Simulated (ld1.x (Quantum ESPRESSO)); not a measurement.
# Yb: a PAW potential and its near relatives

One potential is built and tested. Then a few of its settings are changed, to learn what that costs or gains.

The numbers are computed with ld1.x (Quantum ESPRESSO) 7.5 (PBE, scalar-relativistic, spin-unpolarised reference atom).

2 further runs of the same task are left out: 2 that didn't finish.

## 1. The design

The settings as typed:

```
element                 : ytterbium (Yb, Z = 70)
type                    : PAW
frozen core             : [Kr] 4d10 4f14
valence charge          : 10
reference configuration : 5s2 5p6 5d0 6s2 6p0
partial waves           : 5s (bound): rcut 1.65, rcutus 2.20 bohr; 6s (bound): rcut 1.65, rcutus 2.20 bohr; 5p (bound): rcut 1.95, rcutus 2.05 bohr; 6p (bound, empty): rcut 1.95, rcutus 2.05 bohr; 5d (bound, empty): rcut 2.60, rcutus 2.85 bohr; 5d channel at 0.8 Ry: rcut 2.60, rcutus 2.85 bohr
local potential         : all-electron potential smoothed inside 2.80 bohr (lloc = -1)
core correction         : not asked for
augmentation charge     : GAUSS, radius 1.65 bohr
```

The nodes and maxima of the atom's own shells, from an earlier all-electron run, set the scale for the radii.

All-electron outer shells of the reference configuration (PBE, scalar-relativistic, ld1.x):

| shell | level (eV) | outermost node (bohr) | outermost maximum (bohr) |
| --- | --- | --- | --- |
| 4d | -177.93 | 0.24 | 0.49 |
| 5s | -54.92 | 0.58 | 1.07 |
| 5p | -27.42 | 0.62 | 1.24 |
| 6s | -3.92 | 1.47 | 3.28 |
| 4f | -3.01 | – | 0.49 |
| 6p | -1.11 | 1.81 | 4.66 |
| 5d | -0.67 | 0.70 | 2.12 |

## 2. The first potential

File Yb.in:

```
 &input
   title='Yb', zed=70., rel=1, dft='PBE', iswitch=3,
   config='[Xe] 4f14 5d0 6s2 6p0',
   nld=3, rlderiv=3.10, eminld=-6.0, emaxld=5.0, deld=0.02
 /
 &inputp
   pseudotype=3, lpaw=.true., tm=.true., lloc=-1, rcloc=2.80,
   nlcc=.false.,
   which_augfun='GAUSS', rmatch_augfun=1.65,
   file_pseudopw='Yb.UPF', file_wfcaegen='ae.wfc', file_wfcncgen='nc.wfc', file_beta='beta', file_chi='chi', file_wfcusgen='us.wfc'
 /
6
5S  1  0   2.00   0.00  1.65  2.20  0.0
6S  2  0   2.00   0.00  1.65  2.20  0.0
5P  2  1   6.00   0.00  1.95  2.05  0.0
6P  3  1   0.00   0.00  1.95  2.05  0.0
5D  3  2   0.00   0.00  2.60  2.85  0.0
5D  3  2   0.00   0.80  2.60  2.85  0.0
 &test
   configts(1)='5s2 5p6 5d0 6s2 6p0'
 /
```

Command:

```bash
ld1.x < Yb.in > Yb.out
```

The output, Yb.out (without the banner and most projector matrices):

```text
     Program LD1 v.7.5
     --------------------------- All-electron run ----------------------------

     Yb
     scalar relativistic calculation

     atomic number is 70.00
     dft =PBE   lsd =0 sic =0 latt =0  beta=0.20 tr2=1.0E-14
     Exchange-correlation= PBE
                           (   1   4   3   4   0   0   0)
     mesh =1269 r(mesh) =  99.63413 a.u. xmin = -7.00 dx = 0.01250
     1 Ry =  13.60569312 eV, c = 137.03599908

     n l     nl                  e(Ry)          e(Ha)          e(eV)
     1 0     1S 1( 2.00)     -4501.4844     -2250.7422    -61245.8154
     2 0     2S 1( 2.00)      -762.6556      -381.3278    -10376.4579
     2 1     2P 1( 6.00)      -672.0889      -336.0445     -9144.2359
     3 0     3S 1( 2.00)      -171.9014       -85.9507     -2338.8370
     3 1     3P 1( 6.00)      -144.6057       -72.3028     -1967.4603
     4 0     4S 1( 2.00)       -33.8182       -16.9091      -460.1197
     4 1     4P 1( 6.00)       -24.8609       -12.4305      -338.2503
     3 2     3D 1(10.00)      -111.3992       -55.6996     -1515.6638
     5 0     5S 1( 2.00)        -4.0368        -2.0184       -54.9231
     5 1     5P 1( 6.00)        -2.0154        -1.0077       -27.4211
     4 2     4D 1(10.00)       -13.0777        -6.5388      -177.9311
     4 3     4F 1(14.00)        -0.2214        -0.1107        -3.0118
     5 2     5D 1( 0.00)        -0.0489        -0.0245        -0.6658
     6 0     6S 1( 2.00)        -0.2880        -0.1440        -3.9184
     6 1     6P 1( 0.00)        -0.0813        -0.0406        -1.1057

     final scf error:  2.3E-15 reached in  38 iterations

     Etot =  -28119.618122 Ry,  -14059.809061 Ha, -382586.894902 eV

     Ekin =   30648.268580 Ry,   15324.134290 Ha,  416990.937057 eV
     Encl =  -69224.606104 Ry,  -34612.303052 Ha, -941848.747218 eV
     Eh   =   11042.278697 Ry,    5521.139348 Ha,  150237.855324 eV
     Exc  =    -585.559294 Ry,    -292.779647 Ha,   -7966.940066 eV

     normalization and overlap integrals

     s(1S/1S) =  1.000000  <r> =   0.0197  <r2> =    0.0005  r(max) =   0.0123
     s(2S/2S) =  1.000000  <r> =   0.0833  <r2> =    0.0082  r(max) =   0.0708
     s(2P/2P) =  1.000000  <r> =   0.0741  <r2> =    0.0067  r(max) =   0.0572
     s(3S/3S) =  1.000000  <r> =   0.2167  <r2> =    0.0537  r(max) =   0.1997
     s(3P/3P) =  1.000000  <r> =   0.2162  <r2> =    0.0542  r(max) =   0.1972
     s(4S/4S) =  1.000000  <r> =   0.4879  <r2> =    0.2688  r(max) =   0.4557
     s(4P/4P) =  1.000000  <r> =   0.5182  <r2> =    0.3057  r(max) =   0.4790
     s(3D/3D) =  1.000000  <r> =   0.1961  <r2> =    0.0451  r(max) =   0.1595
     s(5S/5S) =  1.000000  <r> =   1.2082  <r2> =    1.6466  r(max) =   1.0661
     s(5P/5P) =  1.000000  <r> =   1.4508  <r2> =    2.4071  r(max) =   1.2386
     s(4D/4D) =  1.000000  <r> =   0.5600  <r2> =    0.3644  r(max) =   0.4912
     s(4F/4F) =  1.000001  <r> =   0.7913  <r2> =    0.8865  r(max) =   0.4851
     s(5D/5D) =  1.000000  <r> =   3.9147  <r2> =   20.6167  r(max) =   2.1202
     s(6S/6S) =  1.000000  <r> =   3.9257  <r2> =   17.6385  r(max) =   3.2838
     s(6P/6P) =  1.000000  <r> =   5.8547  <r2> =   39.8916  r(max) =   4.6600

     ------------------------ End of All-electron run ------------------------

     --------------------- Generating PAW atomic setup --------------------

      Generating local potential from pseudized AE potential:
      Matching radius rcloc =   2.8000

      Local pseudo, rcloc= 2.791 Estimated cut-off energy=     3.15 Ry

      Computing core charge for PAW:

       r > 0.96 : true rho core
       r < 0.96 : rho core = a sin(br)/r    a=  24.85  b=   2.71

      Integrated core pseudo-charge :  13.45
      Wfc-us  5S rcutus= 2.174  Estimated cut-off energy=    11.95 Ry
      Wfc-us  6S rcutus= 2.174  Estimated cut-off energy=    24.34 Ry
      Wfc-us  5P rcutus= 2.068  Estimated cut-off energy=    19.52 Ry
      Wfc-us  6P rcutus= 2.068  Estimated cut-off energy=    34.22 Ry
      Wfc-us  5D rcutus= 2.862  Estimated cut-off energy=    13.69 Ry
      Wfc-us  5D rcutus= 2.862  Estimated cut-off energy=    20.38 Ry

     Required augmentation: GAUSS   radius:    1.650000
     Message from routine us2paw:
     GAUSS augmentation functions are ususally harder than BESSEL; use BESSEL instead unless you have discontinuity in local potential

     Estimated PAW energy = -640.737875 Ryd

     The PAW screened D coefficients
    -1.20577     0.49324     0.00000     0.00000     0.00000     0.00000
     0.49324     0.04051     0.00000     0.00000     0.00000     0.00000
     0.00000     0.00000    -1.57334    -0.28126     0.00000     0.00000
     0.00000     0.00000    -0.28126    -0.09775     0.00000     0.00000
     0.00000     0.00000     0.00000     0.00000    -0.13655    -0.11981
     0.00000     0.00000     0.00000     0.00000    -0.11981    -0.11825

     The PAW descreened D coefficients (US)
    -1.00447    -0.80102     0.00000     0.00000     0.00000     0.00000
    -0.80102    -0.95033     0.00000     0.00000     0.00000     0.00000
     0.00000     0.00000    -1.00507    -0.40735     0.00000     0.00000
     0.00000     0.00000    -0.40735    -0.17869     0.00000     0.00000
     0.00000     0.00000     0.00000     0.00000     0.40621     0.40618
     0.00000     0.00000     0.00000     0.00000     0.40618     0.39926

     ------------------- End of pseudopotential generation -------------------

     [... the all-electron block is printed once more ...]


     Computing logarithmic derivative in   3.10426
     Computing logarithmic derivative in   3.10426
     Computing the partial wave expansion
     R is outside the sphere for l=    0 j= 0.00
     R is outside the sphere for l=    0 j= 0.00
     R is outside the sphere for l=    1 j= 0.00
     R is outside the sphere for l=    1 j= 0.00
     R is outside the sphere for l=    2 j= 0.00
     R is outside the sphere for l=    2 j= 0.00

     ---------------------- Testing the pseudopotential ----------------------

     Yb
     scalar relativistic calculation

     atomic number is 70.00   valence charge is 10.00
     dft = SLA  PW   PBX  PBC   lsd =0 sic =0 latt =0  beta=0.20 tr2=1.0E-14
     mesh =1269 r(mesh) =  99.63413 xmin = -7.00 dx = 0.01250

     n l     nl             e AE (Ry)        e PS (Ry)    De AE-PS (Ry)
     1 0     5S   1( 2.00)       -4.03678       -4.03763        0.00085
     2 1     5P   1( 6.00)       -2.01541       -2.01625        0.00083
     3 2     5D   1( 0.00)       -0.04894       -0.04906        0.00012
     2 0     6S   1( 2.00)       -0.28800       -0.28779       -0.00020
     3 1     6P   1( 0.00)       -0.08127       -0.08122       -0.00005

     eps = 7.5E-16  iter =  9

     Etot =  -28119.618122 Ry,  -14059.809061 Ha, -382586.894902 eV
     Etotps =  -640.736366 Ry,    -320.368183 Ha,   -8717.662366 eV

     Ekin =     157.919328 Ry,      78.959664 Ha,    2148.601912 eV
     Encl =    -264.942449 Ry,    -132.471225 Ha,   -3604.725662 eV
     Ehrt =      51.831649 Ry,      25.915825 Ha,     705.205511 eV
     Ecxc =    -585.544893 Ry,    -292.772447 Ha,   -7966.744127 eV

     ---------------------- End of pseudopotential test ----------------------
```

Wall time 3.6 s (1 thread, shared host). (Generation and the later configuration tests together.)

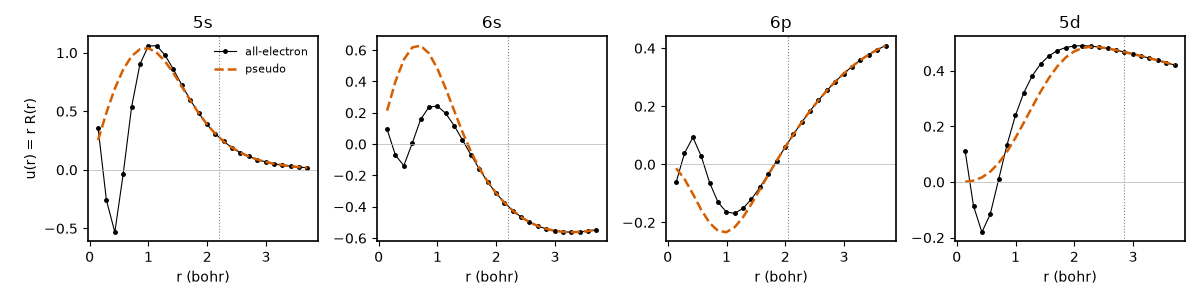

All-electron and pseudo partial waves (5s, 6s, 6p, 5d), with the matching radii dotted. The curves join 26 sampled radii, too few to resolve the innermost nodes.

## 3. Transferability test

File Yb.test.in:

```
 &input
   title='Yb', zed=70., rel=1, dft='PBE', iswitch=2,
   config='[Xe] 4f14 5d0 6s2 6p0'
 /
 &test
   file_pseudo='Yb.UPF', nconf=8,
   configts(1)='5s2 5p6 5d0 6s2 6p0',
   configts(2)='5s2 5p6 5d0 6s1 6p0',
   configts(3)='5s2 5p6 5d0 6s0 6p0',
   configts(4)='5s2 5p6 5d0 6s1.5 6p0',
   configts(5)='5s2 5p6 5d1 6s1 6p0',
   configts(6)='5s2 5p5 5d0 6s2 6p0',
   configts(7)='5s2 5p6 5d1 6s0 6p0',
   configts(8)='5s1 5p6 5d0 6s2 6p0'
 /
```

Command:

```bash
ld1.x < Yb.test.in > Yb.test.out
```

Yb.test.out, the pseudopotential blocks, each with the warnings that came before it:

```text
     ---------------------- Testing the pseudopotential ----------------------

     Yb
     scalar relativistic calculation

     atomic number is 70.00   valence charge is 10.00
     dft =SLA  PW   PBX  PBC   lsd =0 sic =0 latt =0  beta=0.20 tr2=1.0E-14
     mesh =1269 r(mesh) =  99.63413 xmin = -7.00 dx = 0.01250

     n l     nl             e AE (Ry)        e PS (Ry)    De AE-PS (Ry)
     1 0     5S   1( 2.00)       -4.03678       -4.03763        0.00085
     2 1     5P   1( 6.00)       -2.01541       -2.01625        0.00083
     3 2     5D   1( 0.00)       -0.04894       -0.04906        0.00012
     2 0     6S   1( 2.00)       -0.28800       -0.28779       -0.00020
     3 1     6P   1( 0.00)       -0.08127       -0.08122       -0.00005

     eps = 7.5E-16  iter =  9

     Etot =  -28119.618122 Ry,  -14059.809061 Ha, -382586.894903 eV
     Etotps =  -640.736366 Ry,    -320.368183 Ha,   -8717.662366 eV

     Ekin =     157.919328 Ry,      78.959664 Ha,    2148.601912 eV
     Encl =    -264.942449 Ry,    -132.471225 Ha,   -3604.725662 eV
     Ehrt =      51.831649 Ry,      25.915825 Ha,     705.205511 eV
     Ecxc =    -585.544893 Ry,    -292.772447 Ha,   -7966.744127 eV

     ---------------------- End of pseudopotential test ----------------------

     Warning: n=1, l=0 expected 0 nodes, found 1
     ---------------------- Testing the pseudopotential ----------------------

     Yb
     [...]
     n l     nl             e AE (Ry)        e PS (Ry)    De AE-PS (Ry)
     1 0     5S   1( 2.00)       -4.53711       -4.55464        0.01753  !
     2 1     5P   1( 6.00)       -2.51482       -2.52918        0.01437  !
     3 2     5D   1( 0.00)       -0.47471       -0.47940        0.00470
     2 0     6S   1( 1.00)       -0.68165       -0.68268        0.00102
     3 1     6P   1( 0.00)       -0.40642       -0.40569       -0.00073

     eps = 5.5E-16  iter = 12

     Etot =  -28119.138079 Ry,  -14059.569039 Ha, -382580.363580 eV
     Etotps =  -640.255912 Ry,    -320.127956 Ha,   -8711.125464 eV
     dEtot_ae =       0.480043 Ry
     dEtot_ps =       0.480453 Ry,   Delta E=      -0.000410 Ry

     [...]
     ---------------------- End of pseudopotential test ----------------------
```

6 tests gave no usable energy difference (5s2 5p6 5d0 6s0 6p0; 5s2 5p6 5d0 6s1.5 6p0; 5s2 5p6 5d1 6s1 6p0; 5s2 5p5 5d0 6s2 6p0; others); the test run stopped with "negative rho".

Energies count from the reference configuration 5s2 5p6 5d0 6s2 6p0; the error is all-electron less pseudo. A star marks tests that logged a warning.

```csv
valence configuration,charge,ΔE all-electron (eV),error AE − PS (meV)
5s2 5p6 5d0 6s1 6p0 *,+1,6.531,-5.6
```

## 4. Logarithmic derivatives

Taken from the files of the generation run. The phase is arctan(r·u′/u) with u = r·R, unwrapped, with energies in Ry. A pole is an energy at which the radial function vanishes at the test radius. The pseudo phase is shifted by a multiple of π to meet the all-electron one at the reference energy. Levels narrower than the energy grid can be missing from the poles. The last column is the largest difference on the grid between −1 and +1 Ry.

| channel | radius (bohr) | reference (Ry) | poles AE | poles PS | window around the reference with phases within 0.05 rad (Ry) | largest difference near zero (rad) |
| --- | --- | --- | --- | --- | --- | --- |
| s | 3.10 | -0.29 | -4.02, 1.61 | -4.02, 1.58 | below 3.3 | 0.005 |
| p | 3.10 | -0.08 | -1.95, 2.85 | -1.95, 2.88 | the whole range | 0.019 |
| d | 3.10 | -0.05 | 0.59 | 0.59 | below 2.3 | 0.002 |

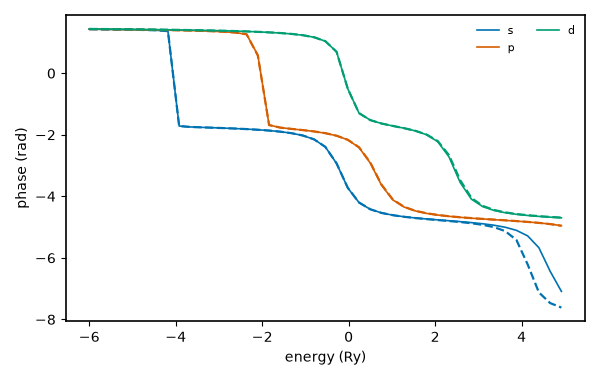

All-electron (solid) and pseudo (dashed) phases against energy.

## 5. Plane-wave convergence, by spherical Bessel functions

This step uses the generator's waves and projectors in a separate script. Basis: spherical Bessel functions vanishing at 20 bohr, q² up to the cutoff; potential fixed at the reference.

All-electron valence levels (Ry): 5s -4.0368, 6s -0.2880, 5p -2.0154, 6p -0.0813, 5d -0.0489. The lowest levels of each channel (Ry) by cutoff; the last column sums, over occupied levels, occupation times the distance from the level at 400 Ry. A positive value at high cutoff is not a bound level.

| cutoff (Ry) | s #1 | s #2 | p #1 | p #2 | d #1 | f #1 | Σ f·Δε (mRy) |
| --- | --- | --- | --- | --- | --- | --- | --- |
| 8 | -4.0202 | -0.2517 | -1.8873 | -0.0674 | -0.0438 | 0.0978 | 876.6 |
| 10 | -4.0326 | -0.2615 | -1.9577 | -0.0717 | -0.0483 | 0.0978 | 409.5 |
| 12 | -4.0359 | -0.2711 | -1.9921 | -0.0746 | -0.0493 | 0.0978 | 177.3 |
| 15 | -4.0363 | -0.2798 | -2.0111 | -0.0776 | -0.0493 | 0.0978 | 45.2 |
| 18 | -4.0365 | -0.2871 | -2.0144 | -0.0791 | -0.0494 | 0.0978 | 10.4 |
| 21 | -4.0366 | -0.2884 | -2.0150 | -0.0803 | -0.0494 | 0.0978 | 3.6 |
| 25 | -4.0367 | -0.2886 | -2.0151 | -0.0814 | -0.0494 | 0.0978 | 2.7 |
| 30 | -4.0367 | -0.2886 | -2.0153 | -0.0816 | -0.0494 | 0.0978 | 1.3 |
| 35 | -4.0368 | -0.2887 | -2.0154 | -0.0816 | -0.0494 | 0.0978 | 0.4 |
| 40 | -4.0368 | -0.2887 | -2.0154 | -0.0816 | -0.0494 | 0.0978 | 0.3 |
| 45 | -4.0368 | -0.2887 | -2.0154 | -0.0816 | -0.0494 | 0.0978 | 0.2 |
| 400 | -4.0368 | -0.2887 | -2.0155 | -0.0816 | -0.0494 | 0.0978 | 0.0 |

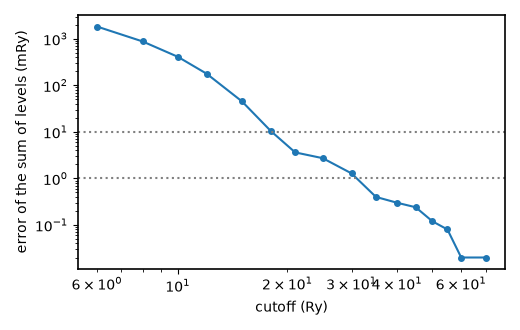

Occupation-weighted error of the valence levels against the cutoff; the dotted lines mark 10 and 1 mRy.

The sum stays within 10 mRy from 21 Ry and within 1 mRy from 35 Ry. The sum leaves out empty levels, which can need more. Ghost test: no level below the all-electron spectrum of its channel (s, p, d, f tested).

## 6. Now with local potential all-electron potential smoothed inside 1.65 bohr (lloc = -1); core …

In full, the change is: local potential all-electron potential smoothed inside 1.65 bohr (lloc = -1); core correction Bessel-smoothed model core inside 1.30 bohr (was none).

Yb.in, as its differences from that of step 2:

```diff
@@ -6,4 +6,4 @@
  &inputp
-   pseudotype=3, lpaw=.true., tm=.true., lloc=-1, rcloc=2.80,
-   nlcc=.false.,
+   pseudotype=3, lpaw=.true., tm=.true., lloc=-1, rcloc=1.65,
+   nlcc=.true., new_core_ps=.true., rcore=1.30,
    which_augfun='GAUSS', rmatch_augfun=1.65,
```

Command:

```bash
ld1.x < Yb.in > Yb.out
```

The output, Yb.out (without the banner and most projector matrices):

```text
     Program LD1 v.7.5
     [... all-electron run as in step 2 ...]


     --------------------- Generating PAW atomic setup --------------------

      Generating local potential from pseudized AE potential:
      Matching radius rcloc =   1.6500

      Local pseudo, rcloc= 1.651 Estimated cut-off energy=     9.20 Ry

      Computing core charge for nlcc:

       r > 1.30 : true rho core
      Core charge pseudized with two Bessel functions
      Integrated core pseudo-charge :  11.44
      Wfc-us  5S rcutus= 2.174  Estimated cut-off energy=    11.95 Ry
      Wfc-us  6S rcutus= 2.174  Estimated cut-off energy=    24.34 Ry
      Wfc-us  5P rcutus= 2.068  Estimated cut-off energy=    19.52 Ry
      Wfc-us  6P rcutus= 2.068  Estimated cut-off energy=    34.22 Ry
      Wfc-us  5D rcutus= 2.862  Estimated cut-off energy=    13.69 Ry
      Wfc-us  5D rcutus= 2.862  Estimated cut-off energy=    20.38 Ry

     Required augmentation: GAUSS   radius:    1.650000
     Message from routine us2paw:
     GAUSS augmentation functions are ususally harder than BESSEL; use BESSEL instead unless you have discontinuity in local potential

     Estimated PAW energy = -640.748790 Ryd

     The PAW screened D coefficients
     4.90694     4.09388     0.00000     0.00000     0.00000     0.00000
     4.09388     2.40092     0.00000     0.00000     0.00000     0.00000
     0.00000     0.00000     1.15957     0.47260     0.00000     0.00000
     0.00000     0.00000     0.47260     0.12746     0.00000     0.00000
     0.00000     0.00000     0.00000     0.00000     0.00241     0.04942
     0.00000     0.00000     0.00000     0.00000     0.04942     0.08987

     The PAW descreened D coefficients (US)
     2.85745     0.11112     0.00000     0.00000     0.00000     0.00000
     0.11112    -0.52313     0.00000     0.00000     0.00000     0.00000
     0.00000     0.00000     1.21630    -0.06016     0.00000     0.00000
     0.00000     0.00000    -0.06016    -0.12345     0.00000     0.00000
     0.00000     0.00000     0.00000     0.00000     0.93952     0.96177
     0.00000     0.00000     0.00000     0.00000     0.96177     0.97962

     ------------------- End of pseudopotential generation -------------------

     [... all-electron run as in step 2 ...]


     Computing logarithmic derivative in   3.10426
     Computing logarithmic derivative in   3.10426
     Computing the partial wave expansion
     R is outside the sphere for l=    0 j= 0.00
     R is outside the sphere for l=    0 j= 0.00
     R is outside the sphere for l=    1 j= 0.00
     R is outside the sphere for l=    1 j= 0.00
     R is outside the sphere for l=    2 j= 0.00
     R is outside the sphere for l=    2 j= 0.00

     ---------------------- Testing the pseudopotential ----------------------

     Yb
     scalar relativistic calculation

     atomic number is 70.00   valence charge is 10.00
     dft = SLA  PW   PBX  PBC   lsd =0 sic =0 latt =0  beta=0.20 tr2=1.0E-14
     mesh =1269 r(mesh) =  99.63413 xmin = -7.00 dx = 0.01250

     n l     nl             e AE (Ry)        e PS (Ry)    De AE-PS (Ry)
     1 0     5S   1( 2.00)       -4.03678       -4.03673       -0.00005
     2 1     5P   1( 6.00)       -2.01541       -2.01538       -0.00004
     3 2     5D   1( 0.00)       -0.04894       -0.04893       -0.00001
     2 0     6S   1( 2.00)       -0.28800       -0.28799       -0.00001
     3 1     6P   1( 0.00)       -0.08127       -0.08127       -0.00000

     eps = 1.5E-16  iter =  6

     Etot =  -28119.618122 Ry,  -14059.809061 Ha, -382586.894902 eV
     Etotps =  -640.748789 Ry,    -320.374395 Ha,   -8717.831392 eV

     Ekin =     157.905644 Ry,      78.952822 Ha,    2148.415738 eV
     Encl =    -264.934791 Ry,    -132.467396 Ha,   -3604.621466 eV
     Ehrt =      51.839783 Ry,      25.919892 Ha,     705.316180 eV
     Ecxc =    -585.559425 Ry,    -292.779713 Ha,   -7966.941845 eV
     (Ecc =     -20.180199 Ry,     -10.090099 Ha,    -274.565594 eV)

     ---------------------- End of pseudopotential test ----------------------
```

Wall time 5.1 s (1 thread, shared host). (Generation and the later configuration tests together.)

The test run was repeated on this file; only its results are given.

Energies count from the reference configuration 5s2 5p6 5d0 6s2 6p0; the error is all-electron less pseudo. A star marks tests that logged a warning.

```tsv
valence configuration	charge	ΔE all-electron (eV)	error AE − PS (meV)
5s2 5p6 5d0 6s1 6p0	+1	6.531	-26
5s2 5p6 5d0 6s0 6p0	+2	18.777	-136
5s2 5p6 5d0 6s1.5 6p0	+0.5	2.596	-6.0
5s2 5p6 5d1 6s1 6p0	0	3.258	-5.3
5s2 5p5 5d0 6s2 6p0 *	+1	32.990	-583
5s2 5p6 5d1 6s0 6p0	+1	9.473	-11
5s1 5p6 5d0 6s2 6p0	+1	61.100	-944
```

Compared with the first run, the loose cutoff stays at 21 Ry, the largest error in the tests that it solved is -944 meV (5s1 5p6 5d0 6s2 6p0) and a bound ghost appears (d).

(Continued in part 2 of 2.)
